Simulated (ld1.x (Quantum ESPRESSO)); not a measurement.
# Ruthenium: generating and testing a PAW potential, part 2 of 2

Aim: build the potential from the settings below, then test how well it stands in for the atom: other configurations, scattering, ghost states and the plane-wave cutoff that it needs.

ld1.x (Quantum ESPRESSO) 7.5; PBE, fully relativistic. The steps go on from the part before.

## 3. Configuration tests

Ru.test.in

```
 &input
   title='Ru', zed=44., rel=2, dft='PBE', iswitch=2,
   config='[Kr] 4d7 5s1 5p0', rel_dist='average'
 /
 &test
   file_pseudo='Ru.UPF', nconf=8,
   configts(1)='4s2 4p6 4d7 5s1 5p0',
   configts(2)='4s2 4p6 4d7 5s0 5p0',
   configts(3)='4s2 4p6 4d6 5s0 5p0',
   configts(4)='4s2 4p6 4d5 5s0 5p0',
   configts(5)='4s2 4p6 4d7 5s0.5 5p0',
   configts(6)='4s2 4p5 4d7 5s1 5p0',
   configts(7)='4s2 4p6 4d6 5s2 5p0',
   configts(8)='4s2 4p6 4d6 5s1 5p1'
 /
```

On the command line:

```sh
ld1.x < Ru.test.in > Ru.test.out
```

Ru.test.out, the pseudopotential blocks, cut to the lines that bear on the results:

```text
     ---------------------- Testing the pseudopotential ----------------------

     Ru
     dirac relativistic calculation

     atomic number is 44.00   valence charge is 16.00
     dft =SLA  PW   PBX  PBC   lsd =0 sic =0 latt =0  beta=0.20 tr2=1.0E-14
     mesh =1233 r(mesh) = 101.06970 xmin = -7.00 dx = 0.01250

     n l  j  nl             e AE (Ry)       e PS (Ry)    De AE-PS (Ry)
     1 0 0.5 4S   1( 2.00)       -5.61015       -5.61015       -0.00000
     2 1 0.5 4P   1( 2.00)       -3.58036       -3.58036        0.00000
     2 1 1.5 4P   1( 4.00)       -3.33203       -3.33203        0.00000
     3 2 1.5 4D   1( 2.80)       -0.39674       -0.39674        0.00000
     3 2 2.5 4D   1( 4.20)       -0.37309       -0.37310        0.00000
     2 0 0.5 5S   1( 1.00)       -0.31161       -0.31161       -0.00000
     3 1 0.5 5P   1( 0.00)       -0.07229       -0.07229       -0.00000
     3 1 1.5 5P   1( 0.00)       -0.06480       -0.06480        0.00000

     eps = 4.0E-15  iter =  8

     Etot =   -9063.085871 Ry,   -4531.542936 Ha, -123309.565114 eV
     Etotps =  -431.519435 Ry,    -215.759718 Ha,   -5871.121009 eV

     Ekin =     263.104107 Ry,     131.552053 Ha,    3579.713736 eV
     Encl =    -588.615155 Ry,    -294.307578 Ha,   -8008.517171 eV
     Ehrt =     161.294195 Ry,      80.647097 Ha,    2194.519318 eV
     Ecxc =    -267.302581 Ry,    -133.651291 Ha,   -3636.836893 eV
     (Ecc =     -69.000974 Ry,     -34.500487 Ha,    -938.806076 eV)

     ---------------------- End of pseudopotential test ----------------------

     ---------------------- Testing the pseudopotential ----------------------

     Ru
     [...]
     n l  j  nl             e AE (Ry)       e PS (Ry)    De AE-PS (Ry)
     1 0 0.5 4S   1( 2.00)       -6.15407       -6.14314       -0.01092  !
     2 1 0.5 4P   1( 2.00)       -4.12637       -4.13605        0.00968  !
     2 1 1.5 4P   1( 4.00)       -3.87872       -3.88589        0.00717  !
     3 2 1.5 4D   1( 2.80)       -0.93661       -0.94766        0.01105  !
     3 2 2.5 4D   1( 4.20)       -0.91220       -0.92264        0.01043  !
     2 0 0.5 5S   1( 0.00)       -0.77136       -0.76631       -0.00505  !
     3 1 0.5 5P   1( 0.00)       -0.46045       -0.45560       -0.00485
     3 1 1.5 5P   1( 0.00)       -0.44503       -0.44091       -0.00412

     eps = 7.0E-15  iter = 16

     Etot =   -9062.549810 Ry,   -4531.274905 Ha, -123302.271622 eV
     Etotps =  -430.986191 Ry,    -215.493095 Ha,   -5863.865853 eV
     dEtot_ae =       0.536062 Ry
     dEtot_ps =       0.533244 Ry,   Delta E=       0.002818 Ry

     [...]
     ---------------------- End of pseudopotential test ----------------------
```

6 tests gave no usable energy difference (4s2 4p6 4d6 5s0 5p0; 4s2 4p6 4d5 5s0 5p0; 4s2 4p6 4d7 5s0.5 5p0; 4s2 4p5 4d7 5s1 5p0; others); the test run stopped with "negative rho".

Excitation and ionisation energies from 4s2 4p6 4d7 5s1 5p0, with the error of the potential.

```csv
valence configuration,charge,ΔE all-electron (eV),error AE − PS (meV)
4s2 4p6 4d7 5s0 5p0,+1,7.293,+38
```

## 4. Scattering by logarithmic derivatives

Taken from the files of the generation run. The phase is arctan(r·u′/u) with u = r·R, unwrapped, with energies in Ry. A pole is an energy at which the radial function vanishes at the test radius. The pseudo phase is shifted by a multiple of π to meet the all-electron one at the reference energy. Levels narrower than the energy grid can be missing from the poles. The last column is the largest difference on the grid between −1 and +1 Ry.

| channel | radius (bohr) | reference (Ry) | poles AE | poles PS | window around the reference with phases within 0.05 rad (Ry) | largest difference near zero (rad) |
| --- | --- | --- | --- | --- | --- | --- |
| s | 2.30 | -0.31 | -5.54, 4.01 | -5.54, 3.96 | the whole range | 0.001 |
| p1/2 | 2.30 | -0.07 | -3.44 | -3.44 | the whole range | 0.001 |
| p3/2 | 2.30 | -0.06 | -3.17 | -3.17 | the whole range | 0.001 |
| d3/2 | 2.30 | -0.40 | 0.25 | 0.25 | the whole range | 0.001 |
| d5/2 | 2.30 | -0.37 | 0.30 | 0.30 | the whole range | 0.001 |

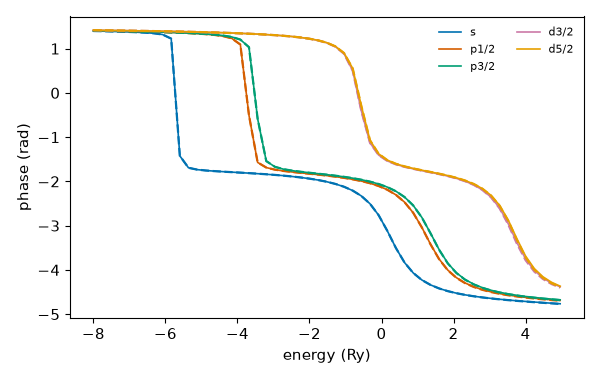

All-electron (solid) and pseudo (dashed) phases against energy.

## 5. Summary of results

What follows sums up all 2 parts.

| quantity | value |
| --- | --- |
| cutoffs | not determined |
| bound ghosts | not determined |
| largest test error (AE − PS) | +38 meV, for 4s2 4p6 4d7 5s0 5p0 (6 tests unsolved) |
| largest phase difference near zero energy, channels read | 0.001 rad |

By total energies transferability is fair where solved: the largest error is 38 meV on 7.3 eV, for 4s2 4p6 4d7 5s0 5p0. The test run broke off, so later configurations gave nothing; the verdict rests on few tests. Ghosts could not be judged. Near zero energy the phases of the channels with partial waves agree within 0.001 rad.

Timing: the calculation behind this took 1.5 s on one thread (processor not recorded).
